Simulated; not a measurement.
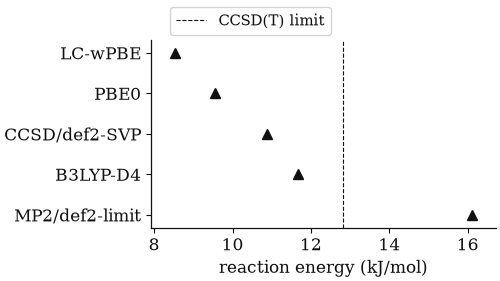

Electronic reaction energy of CH₇AsSi₂ ([SiH3][As]1C[SiH2]1) + SiPH₅ ([SiH3]P) → Si₂PH₇ ([SiH3]P[SiH3]) + CH₅AsSi (C1[SiH2][AsH]1) (SMILES in brackets) at several levels (functionals in def2-TZVPP unless a basis is named), isolated molecules at PBE0-D4 triple-zeta geometries, minima by their frequencies, no zero-point or thermal terms. The line is frozen-core CCSD(T) at the basis limit (MP2 extrapolated from triple and quadruple zeta, plus CCSD(T) less MP2 in a smaller set). No dispersion term is added to LC-wPBE and PBE0. The distance of CCSD/def2-SVP to the limit includes basis error.

> What do zero-point energy and temperature add?

Zero-point change −0.8 kJ/mol; at 298.15 K and 1 bar the CCSD(T) limit plus thermal terms gives an enthalpy of reaction of 11.4 and a free energy of 9.7 kJ/mol (harmonic PBE0-D4 modes, ideal gas).

> What range do the values span, the line included?

From 8.5 kJ/mol (LC-wPBE) to 16.1 kJ/mol (MP2/def2-limit).

Note: no scalar relativity up to krypton; outer-core shells are correlated without core-valence functions, which makes the correlated values less sure.
